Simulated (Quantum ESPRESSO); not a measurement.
# Band gap under strain: tetragonal PbO monolayer

Runs of a tetragonal PbO monolayer, by RPBE in Quantum ESPRESSO; each point is a run of its own. Spin–orbit coupling is left out, which changes the bands of Pb strongly.

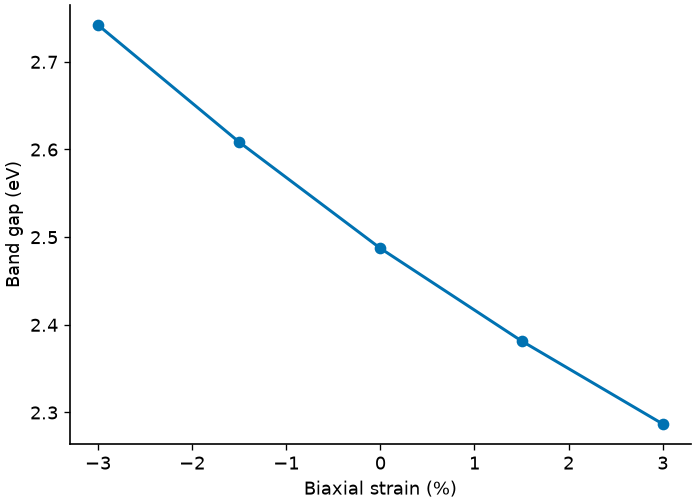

The gap is 2.49 eV in the starting cell, from which the strain counts, 2.74 eV at −3 % and 2.29 eV at +3 %. Among these cells the one at +1.5 % has the lowest energy, so the starting cell isn't quite the equilibrium of this functional. The gaps are taken between the mesh's k-points, so a finer mesh can make them a little smaller.

| Biaxial strain (%) | Band gap (eV) |
| --- | --- |
| −3 | 2.74 |
| −1.5 | 2.61 |
| 0 | 2.49 |
| 1.5 | 2.38 |
| 3 | 2.29 |

Values given without a source come from calculations.

Measured cost: 10 min on 2 MPI ranks of Intel Xeon Platinum 8488C (Sapphire Rapids), shared host (Quantum ESPRESSO, whole script of 5 runs, RPBE, PbO, k-mesh 10×10×1, cutoff 40 Ry).

[This study's Quantum ESPRESSO runs used version 7.5.]
